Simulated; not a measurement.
Run report: C$_{2}$H$_{9}$NZn, geometry relaxation (part 2 of 3)

C$_{2}$H$_{9}$NZn; RKS PBE0-D4/def2-TZVP. The geometry is a transition state displaced along its imaginary mode. The reaction was set up to form Zn1–N5 and C2–H4 and to break Zn1–C2 and H4–N5 (atoms counted from 1 in the order of the input); sticks are drawn by distance alone.

Geometry of the input (Å):
```
Zn -0.3534  0.0594  -0.2744
C  1.2045  -0.7943  0.9320
C  -1.7902  -0.7324  -1.3254
H  1.0272  0.9741  0.7421
N  0.5932  1.7882  0.3837
H  0.5697  -1.3950  1.5725
H  1.6642  -1.4297  0.1759
H  2.0426  -0.4753  1.5809
H  -2.7279  -0.7422  -0.7627
H  -1.5072  -1.7739  -1.5134
H  -1.9738  -0.2472  -2.2850
H  1.1218  2.3604  -0.2682
H  0.1294  2.4078  1.0421
```

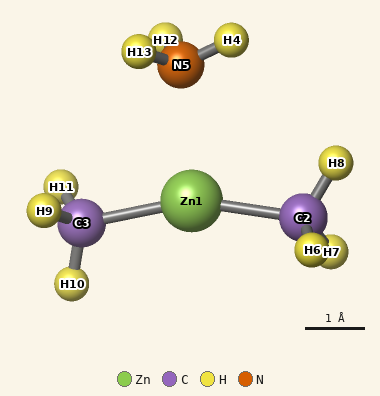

*The geometry at step 14 of the log (ball-and-stick view, seen at a tilt; atoms are numbered from 1 in the order of the input).*

Trajectory as extended XYZ, continued
```
13
Properties=species:S:1:pos:R:3:forces:R:3 step=5 energy=-52121.02781
Zn   -0.1928   -0.3886   -0.1394   -0.3873   0.0909  -0.3039
C     1.2374   -1.1403    0.9661    0.2941  -0.1549   0.2161
C    -1.7702   -0.6256   -1.3149    0.0418  -0.3229  -0.0520
H     1.2080    1.5289    0.8879   -0.9893   0.5404  -0.7958
N     0.4373    1.8761    0.2645    1.1251  -0.3375   0.9228
H     0.8216   -1.7820    1.7515   -0.0006  -0.0025  -0.0439
H     1.8860   -1.7804    0.3562   -0.0338  -0.0067   0.0190
H     1.9027   -0.4323    1.4739   -0.0260   0.0405  -0.0172
H    -2.7132   -0.5289   -0.7633    0.0818   0.0480   0.0097
H    -1.7228   -1.6771   -1.6572   -0.0791   0.3400   0.0237
H    -1.8484    0.0067   -2.2075    0.1306  -0.0129   0.1611
H     0.8861    2.4436   -0.4512   -0.1655  -0.0992   0.0313
H    -0.1320    2.4996    0.8335    0.0082  -0.1231  -0.1708
13
Properties=species:S:1:pos:R:3:forces:R:3 step=6 energy=-52121.12744
Zn   -0.1538   -0.4354   -0.1183   -0.1104  -0.0202  -0.0763
C     1.2851   -1.1963    0.9931    0.1041  -0.0611   0.0785
C    -1.7315   -0.5708   -1.2892   -0.0350  -0.0873  -0.0201
H     1.1694    1.6455    0.8743   -0.0521   0.0578  -0.0398
N     0.3917    1.8113    0.2419    0.1412   0.0846   0.1580
H     0.8687   -1.8154    1.7955    0.0081   0.0088  -0.0206
H     1.9236   -1.8546    0.3936   -0.0054   0.0085   0.0200
H     1.9449   -0.4629    1.4702   -0.0070  -0.0001  -0.0116
H    -2.6618   -0.4019   -0.7344    0.0485   0.0212  -0.0066
H    -1.7810   -1.5936   -1.6843   -0.0407   0.1150  -0.0120
H    -1.7320    0.1152   -2.1422    0.0484  -0.0040   0.0507
H     0.7494    2.3584   -0.5324   -0.0322  -0.0529  -0.0931
H    -0.2728    2.4003    0.7321   -0.0674  -0.0703  -0.0271
13
Properties=species:S:1:pos:R:3:forces:R:3 step=7 energy=-52121.16514
Zn   -0.1102   -0.5098   -0.0934   -0.0377   0.0975  -0.0186
C     1.3322   -1.2599    1.0182    0.0538  -0.0482   0.0313
C    -1.6916   -0.5041   -1.2668   -0.0141  -0.1019  -0.0037
H     1.1293    1.8003    0.8671   -0.1765   0.0419  -0.1444
N     0.3404    1.7771    0.2238    0.1383   0.0479   0.1387
H     0.9152   -1.8564    1.8361    0.0118  -0.0177   0.0008
H     1.9616   -1.9332    0.4277    0.0085  -0.0217   0.0155
H     1.9967   -0.5165    1.4713   -0.0351   0.0214  -0.0290
H    -2.6024   -0.2634   -0.7075    0.0195   0.0157   0.0081
H    -1.8358   -1.5019   -1.6934   -0.0486   0.0361  -0.0281
H    -1.6269    0.2020   -2.1001    0.0518   0.0167   0.0282
H     0.6126    2.2633   -0.6237   -0.0119  -0.0355   0.0284
H    -0.4213    2.3024    0.6406    0.0404  -0.0523  -0.0274
13
Properties=species:S:1:pos:R:3:forces:R:3 step=8 energy=-52121.16487 accepted=F
Zn   -0.0927   -0.5206   -0.0697    0.0060  -0.2335  -0.0268
C     1.3497   -1.3098    1.0211   -0.0342   0.0675   0.0088
C    -1.6711   -0.5081   -1.2519    0.0398   0.3344   0.0609
H     1.0914    1.9405    0.8587    0.2121  -0.0092   0.1780
N     0.3262    1.7768    0.2248   -0.1521  -0.1282  -0.1559
H     0.9452   -1.8972    1.8514   -0.0067   0.0387   0.0202
H     1.9807   -1.9890    0.4404    0.0137   0.0400  -0.0315
H     1.9915   -0.5313    1.4436    0.0808  -0.0615   0.0544
H    -2.5559   -0.1822   -0.6936   -0.0303  -0.0250  -0.0152
H    -1.9069   -1.4689   -1.7101    0.0490  -0.0685   0.0151
H    -1.5247    0.2218   -2.0564   -0.0505  -0.0442  -0.0490
H     0.5548    2.2221   -0.6543   -0.0082   0.0273  -0.0826
H    -0.4882    2.2458    0.5961   -0.1192   0.0622   0.0237
13
Properties=species:S:1:pos:R:3:forces:R:3 step=9 energy=-52121.17420
Zn   -0.0945   -0.5364   -0.0794   -0.0282   0.0439  -0.0149
C     1.3514   -1.2925    1.0275    0.0183   0.0029   0.0099
C    -1.6742   -0.4853   -1.2554   -0.0090  -0.0548  -0.0043
H     1.0945    1.8521    0.8505   -0.0584   0.0372  -0.0471
N     0.3108    1.7716    0.2112    0.0728  -0.0155   0.0653
H     0.9414   -1.8825    1.8537    0.0054  -0.0019  -0.0064
H     1.9825   -1.9677    0.4411   -0.0020  -0.0044   0.0073
H     2.0092   -0.5354    1.4669   -0.0125   0.0020  -0.0116
H    -2.5722   -0.1982   -0.6974    0.0119   0.0082   0.0062
H    -1.8716   -1.4670   -1.6960   -0.0240   0.0238  -0.0113
H    -1.5651    0.2280   -2.0787    0.0281   0.0040   0.0118
H     0.5615    2.2382   -0.6528   -0.0051  -0.0191   0.0030
H    -0.4738    2.2750    0.6090    0.0026  -0.0262  -0.0080
13
Properties=species:S:1:pos:R:3:forces:R:3 step=10 energy=-52121.17557
Zn   -0.0871   -0.5637   -0.0762    0.0332   0.0170   0.0380
C     1.3671   -1.3036    1.0300   -0.0093  -0.0326  -0.0119
C    -1.6658   -0.4692   -1.2527   -0.0381   0.0299   0.0067
H     1.0802    1.9417    0.8622   -0.2602  -0.0682  -0.2090
N     0.3091    1.7431    0.2243    0.0693   0.1356   0.1076
H     0.9643   -1.8828    1.8668    0.0088  -0.0097   0.0084
H     1.9969   -1.9845    0.4497    0.0134  -0.0153   0.0072
H     2.0207   -0.5334    1.4514   -0.0169   0.0027  -0.0151
H    -2.5454   -0.1199   -0.6966    0.0530  -0.0219  -0.0335
H    -1.9264   -1.4366   -1.6940    0.0231   0.0592   0.0251
H    -1.5070    0.2379   -2.0755   -0.0123  -0.0378   0.0127
H     0.5200    2.1730   -0.6710    0.0083  -0.0175   0.0860
H    -0.5266    2.1979    0.5817    0.1278  -0.0413  -0.0223
13
Properties=species:S:1:pos:R:3:forces:R:3 step=11 energy=-52121.17992
Zn   -0.0758   -0.5624   -0.0675    0.0011  -0.0011  -0.0060
C     1.3755   -1.3193    1.0302   -0.0015  -0.0034   0.0031
C    -1.6519   -0.4570   -1.2461   -0.0031  -0.0021  -0.0058
H     1.0450    1.9381    0.8535   -0.0112  -0.0001  -0.0057
N     0.2828    1.7463    0.2141    0.0094   0.0049   0.0098
H     0.9734   -1.8860    1.8763    0.0042   0.0037  -0.0024
H     1.9939   -2.0129    0.4522   -0.0019   0.0008   0.0010
H     2.0401   -0.5516    1.4387    0.0004  -0.0051  -0.0021
H    -2.5230   -0.0833   -0.6960    0.0030  -0.0010  -0.0061
H    -1.9303   -1.4244   -1.6728    0.0029   0.0150   0.0093
H    -1.4807    0.2321   -2.0806   -0.0011  -0.0112   0.0044
H     0.5018    2.1822   -0.6741   -0.0028  -0.0014   0.0025
H    -0.5507    2.1979    0.5720    0.0006   0.0010  -0.0022
13
Properties=species:S:1:pos:R:3:forces:R:3 step=12 energy=-52121.18043
Zn   -0.0725   -0.5624   -0.0706   -0.0029  -0.0007   0.0025
C     1.3793   -1.3211    1.0251    0.0014   0.0000  -0.0009
C    -1.6490   -0.4565   -1.2485    0.0012   0.0022  -0.0010
H     1.0312    1.9421    0.8691   -0.0004   0.0015   0.0037
N     0.2762    1.7476    0.2226   -0.0028   0.0019  -0.0011
H     0.9785   -1.8674    1.8850   -0.0005   0.0019  -0.0012
H     1.9823   -2.0328    0.4531   -0.0013  -0.0019   0.0002
H     2.0585   -0.5561    1.4138    0.0032  -0.0004  -0.0018
H    -2.5145   -0.0595   -0.7063    0.0026   0.0024  -0.0014
H    -1.9412   -1.4277   -1.6554   -0.0009  -0.0020   0.0018
H    -1.4682    0.2123   -2.0970    0.0003  -0.0020  -0.0014
H     0.5018    2.1854   -0.6630    0.0008  -0.0013  -0.0006
H    -0.5625    2.1958    0.5723   -0.0007  -0.0015   0.0013
13
Properties=species:S:1:pos:R:3:forces:R:3 step=13 energy=-52121.17073 accepted=F
Zn   -0.0590   -0.5657   -0.0812    0.0039   0.0120   0.0095
C     1.4032   -1.3293    0.9964    0.2459  -0.1158   0.1792
C    -1.6313   -0.4520   -1.2625   -0.2111   0.0213  -0.1864
H     0.9488    1.9584    0.9604   -0.0440  -0.0094  -0.0375
N     0.2366    1.7499    0.2690   -0.0245   0.0540   0.0169
H     1.0119   -1.7477    1.9435    0.1678   0.1375  -0.3184
H     1.9098   -2.1544    0.4624   -0.1588   0.2773   0.2168
H     2.1724   -0.5780    1.2582   -0.2567  -0.2893  -0.0825
H    -2.4660    0.0730   -0.7635    0.2225  -0.1482  -0.1610
H    -2.0017   -1.4439   -1.5690    0.0800   0.2907   0.0668
H    -1.3948    0.1117   -2.1841   -0.0963  -0.1694   0.2710
H     0.5034    2.2004   -0.6000   -0.0044  -0.0221   0.0418
H    -0.6335    2.1774    0.5704    0.0756  -0.0385  -0.0164
13
Properties=species:S:1:pos:R:3:forces:R:3 step=14 energy=-52121.18094
Zn   -0.0706   -0.5626   -0.0717    0.0016   0.0003   0.0006
C     1.3841   -1.3225    1.0191   -0.0052   0.0064  -0.0061
C    -1.6461   -0.4557   -1.2505    0.0044  -0.0020   0.0033
H     1.0126    1.9462    0.8901   -0.0039  -0.0007  -0.0011
N     0.2690    1.7482    0.2313   -0.0049   0.0061   0.0009
H     0.9858   -1.8465    1.8936   -0.0056  -0.0044   0.0104
H     1.9693   -2.0535    0.4538    0.0034  -0.0101  -0.0069
H     2.0792   -0.5611    1.3854    0.0085   0.0089   0.0003
H    -2.5053   -0.0347   -0.7169   -0.0047   0.0056   0.0037
H    -1.9530   -1.4303   -1.6377   -0.0025  -0.0075  -0.0011
H    -1.4555    0.1925   -2.1124    0.0036   0.0043  -0.0074
H     0.5075    2.1864   -0.6508    0.0014  -0.0029   0.0037
H    -0.5772    2.1936    0.5667    0.0039  -0.0039  -0.0003
13
Properties=species:S:1:pos:R:3:forces:R:3 step=15 energy=-52121.18160
Zn   -0.0654   -0.5630   -0.0771    0.0050   0.0043   0.0016
C     1.3957   -1.3238    1.0040    0.0640  -0.0329   0.0476
C    -1.6396   -0.4546   -1.2570   -0.0420   0.0056  -0.0330
H     0.9666    1.9497    0.9434   -0.0221  -0.0070  -0.0224
N     0.2511    1.7479    0.2544   -0.0031   0.0290   0.0053
H     1.0037   -1.7832    1.9209    0.0458   0.0421  -0.0787
H     1.9317   -2.1105    0.4589   -0.0455   0.0664   0.0589
H     2.1349   -0.5708    1.3060   -0.0641  -0.0744  -0.0288
H    -2.4842    0.0215   -0.7428    0.0435  -0.0253  -0.0324
H    -1.9798   -1.4368   -1.5995    0.0105   0.0520   0.0131
H    -1.4264    0.1467   -2.1498   -0.0147  -0.0333   0.0489
H     0.5232    2.1891   -0.6173   -0.0081  -0.0117   0.0329
H    -0.6116    2.1875    0.5560    0.0308  -0.0148  -0.0129
13
Properties=species:S:1:pos:R:3:forces:R:3 step=16 energy=-52121.18245
Zn   -0.0623   -0.5630   -0.0806   -0.0029   0.0013   0.0087
C     1.3978   -1.3242    1.0016    0.0243  -0.0092   0.0073
C    -1.6377   -0.4543   -1.2590   -0.0206   0.0051  -0.0185
H     0.9587    1.9487    0.9515   -0.0115  -0.0045  -0.0122
N     0.2473    1.7476    0.2585   -0.0065   0.0196   0.0042
H     1.0087   -1.7655    1.9263    0.0151   0.0162  -0.0251
H     1.9212   -2.1227    0.4656   -0.0163   0.0220   0.0241
H     2.1453   -0.5761    1.2871   -0.0201  -0.0248  -0.0115
H    -2.4786    0.0294   -0.7475    0.0257  -0.0136  -0.0184
H    -1.9836   -1.4360   -1.5944    0.0040   0.0249   0.0041
H    -1.4223    0.1395   -2.1553   -0.0094  -0.0170   0.0259
H     0.5230    2.1918   -0.6102   -0.0042  -0.0071   0.0210
H    -0.6175    2.1847    0.5567    0.0222  -0.0130  -0.0097
13
Properties=species:S:1:pos:R:3:forces:R:3 step=17 energy=-52121.18335
Zn   -0.0596   -0.5645   -0.0889    0.0001   0.0001   0.0070
C     1.4059   -1.3209    0.9893    0.0725  -0.0467   0.0518
C    -1.6337   -0.4552   -1.2692   -0.0127   0.0086  -0.0106
H     0.9253    1.9416    0.9959   -0.0182  -0.0096  -0.0203
N     0.2358    1.7434    0.2799   -0.0066   0.0240   0.0089
H     1.0302   -1.6818    1.9571    0.0580   0.0452  -0.1088
H     1.8743   -2.1781    0.4890   -0.0455   0.0941   0.0745
H     2.1961   -0.5871    1.1975   -0.0830  -0.0919  -0.0229
H    -2.4646    0.0572   -0.7699    0.0182  -0.0123  -0.0157
H    -1.9985   -1.4375   -1.5813    0.0052   0.0187   0.0026
H    -1.4067    0.1124   -2.1792   -0.0084  -0.0117   0.0205
H     0.5356    2.1971   -0.5759   -0.0056  -0.0083   0.0228
H    -0.6400    2.1733    0.5558    0.0259  -0.0102  -0.0098
13
Properties=species:S:1:pos:R:3:forces:R:3 step=18 energy=-52121.18319 accepted=F
Zn   -0.0588   -0.5675   -0.0971    0.0056  -0.0017  -0.0071
C     1.4142   -1.3159    0.9764    0.1241  -0.0924   0.1228
C    -1.6299   -0.4560   -1.2817    0.0169   0.0068   0.0219
H     0.8878    1.9257    1.0446   -0.0158  -0.0100  -0.0199
N     0.2239    1.7362    0.3026   -0.0031   0.0205   0.0107
H     1.0621   -1.5700    1.9912    0.1193   0.0623  -0.2428
H     1.8129   -2.2407    0.5311   -0.0700   0.2111   0.1336
H     2.2512   -0.6070    1.0843   -0.1748  -0.1824  -0.0153
H    -2.4539    0.0726   -0.7905   -0.0117   0.0036  -0.0010
H    -2.0058   -1.4367   -1.5816   -0.0042  -0.0144  -0.0060
H    -1.3945    0.0965   -2.1974    0.0021   0.0088  -0.0102
H     0.5526    2.2024   -0.5356   -0.0064  -0.0104   0.0198
H    -0.6619    2.1601    0.5537    0.0179  -0.0017  -0.0066
13
Properties=species:S:1:pos:R:3:forces:R:3 step=19 energy=-52121.18428
Zn   -0.0623   -0.5700   -0.0862    0.0084  -0.0013  -0.0405
C     1.4110   -1.3235    0.9838   -0.0399   0.0360   0.0087
C    -1.6298   -0.4507   -1.2730   -0.0123  -0.0331   0.0073
H     0.9054    1.9130    1.0058    0.0537   0.0302   0.0709
N     0.2200    1.7401    0.2830    0.0308  -0.0651  -0.0211
H     1.0528   -1.6244    1.9730   -0.0128  -0.0067   0.0385
H     1.8516   -2.2113    0.5243   -0.0058  -0.0245  -0.0335
H     2.2174   -0.6020    1.1406    0.0427   0.0300  -0.0024
H    -2.4636    0.0554   -0.7748   -0.0080   0.0050   0.0068
H    -1.9906   -1.4312   -1.5930   -0.0116  -0.0042  -0.0109
H    -1.4015    0.1228   -2.1776    0.0140   0.0077  -0.0042
H     0.5376    2.1997   -0.5613    0.0122   0.0057  -0.0443
H    -0.6480    2.1818    0.5555   -0.0713   0.0204   0.0248
13
Properties=species:S:1:pos:R:3:forces:R:3 step=20 energy=-52121.18697
Zn   -0.0624   -0.5705   -0.0976   -0.0027  -0.0012   0.0004
C     1.4102   -1.3135    0.9793    0.0011   0.0004  -0.0026
C    -1.6319   -0.4567   -1.2830    0.0011  -0.0004  -0.0027
H     0.9012    1.9135    1.0337   -0.0011   0.0003   0.0024
N     0.2249    1.7338    0.3015   -0.0021  -0.0039   0.0009
H     1.0679   -1.5537    1.9917    0.0001   0.0062   0.0026
H     1.8085   -2.2373    0.5508   -0.0034  -0.0016   0.0044
H     2.2444   -0.6114    1.0782    0.0029  -0.0021  -0.0074
H    -2.4687    0.0421   -0.7817    0.0012   0.0003   0.0006
H    -1.9883   -1.4361   -1.6120    0.0021   0.0003  -0.0010
H    -1.4042    0.1257   -2.1826   -0.0011   0.0002   0.0009
H     0.5491    2.1933   -0.5415    0.0014   0.0027   0.0013
H    -0.6509    2.1706    0.5634    0.0004  -0.0013   0.0002
13
Properties=species:S:1:pos:R:3:forces:R:3 step=21 energy=-52121.18422 accepted=F
Zn   -0.0640   -0.5746   -0.1115   -0.0065   0.0001   0.0186
C     1.4134   -1.3027    0.9681    0.1885  -0.1091   0.1874
C    -1.6314   -0.4612   -1.2992    0.0077   0.0114  -0.0074
H     0.8782    1.8935    1.0802   -0.0303  -0.0117  -0.0310
N     0.2199    1.7236    0.3281   -0.0002   0.0207  -0.0022
H     1.1051   -1.4156    2.0253    0.1275   0.0363  -0.3467
H     1.7341   -2.2969    0.6143   -0.0619   0.2851   0.1358
H     2.2965   -0.6384    0.9519   -0.2460  -0.2255   0.0143
H    -2.4732    0.0255   -0.7942    0.0024  -0.0006   0.0001
H    -1.9798   -1.4386   -1.6422    0.0087   0.0028   0.0044
H    -1.4045    0.1347   -2.1903   -0.0066  -0.0018   0.0008
H     0.5679    2.1905   -0.5020   -0.0096  -0.0032   0.0313
H    -0.6621    2.1600    0.5715    0.0263  -0.0045  -0.0052
13
Properties=species:S:1:pos:R:3:forces:R:3 step=22 energy=-52121.18850
Zn   -0.0632   -0.5729   -0.1017    0.0116   0.0013  -0.0110
C     1.4123   -1.3111    0.9741   -0.0071  -0.0017   0.0016
C    -1.6293   -0.4568   -1.2901   -0.0039  -0.0015   0.0034
H     0.8877    1.9033    1.0526   -0.0023  -0.0022   0.0030
N     0.2199    1.7293    0.3111    0.0060   0.0072   0.0035
H     1.0877   -1.4865    2.0056    0.0067   0.0060   0.0033
H     1.7717   -2.2678    0.5858   -0.0060  -0.0020   0.0035
H     2.2694   -0.6312    1.0158    0.0039   0.0010  -0.0050
H    -2.4684    0.0348   -0.7855   -0.0036  -0.0033  -0.0024
H    -1.9800   -1.4360   -1.6255   -0.0047   0.0006  -0.0029
H    -1.4040    0.1328   -2.1854    0.0041   0.0008   0.0007
H     0.5545    2.1973   -0.5234   -0.0018  -0.0052   0.0016
H    -0.6585    2.1646    0.5666   -0.0030  -0.0010   0.0007
```

Timing: the PBE0-D4/def2-TZVP run behind this (13 atoms in its input) needed 70 s of wall time on 8 threads of Arm Neoverse V1. The command was `dft run in.yaml --threads 8 --pin off --events-out ev --progress --plain --max-ram 19148MiB`. The host was shared, and the program was a development build.
